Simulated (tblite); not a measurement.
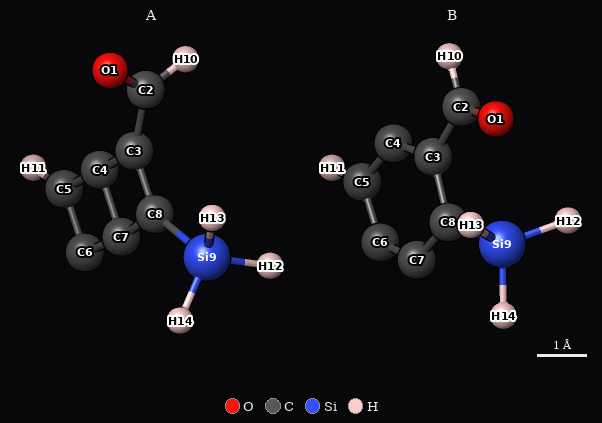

Two geometries of C7H5OSi (multiplicity 2), drawn at one scale. One is the start of a relaxation, the other its converged end. A ball-and-stick model, seen from a free direction.

These are results of GFN2-xTB geometry optimisation, gas phase in tblite 0.8.0, not measurements. 

> Which one is relaxed?

Structure B is the relaxed one. Over 200 geometry steps the energy falls by 63.9 kcal/mol. O1 moves most after the best rigid fit: 2.01 Å. Largest moves by element: O 2.01 Å, H 1.11 Å, C 0.60 Å, Si 0.34 Å. Among the contacts that change: O1–Si9 4.337 → 2.581 Å, C4–C7 1.464 → 2.495 Å, C4–C8 1.960 → 2.444 Å, C5–C7 2.017 → 2.416 Å. Bonds break, among them: C4–C7 (1.46 → 2.50 Å). Bond angles that change, for instance: C3–C4–C5 178.7° → 133.0°, C6–C7–C8 173.5° → 129.7°, C5–C6–C7 92.5° → 130.4°. Among other motions, torsion angles change about C2–C3 by about 90°, C8–Si9 by about 40°. The run took 1.3 s on 1 thread of Arm Neoverse V2, with other jobs on the host.
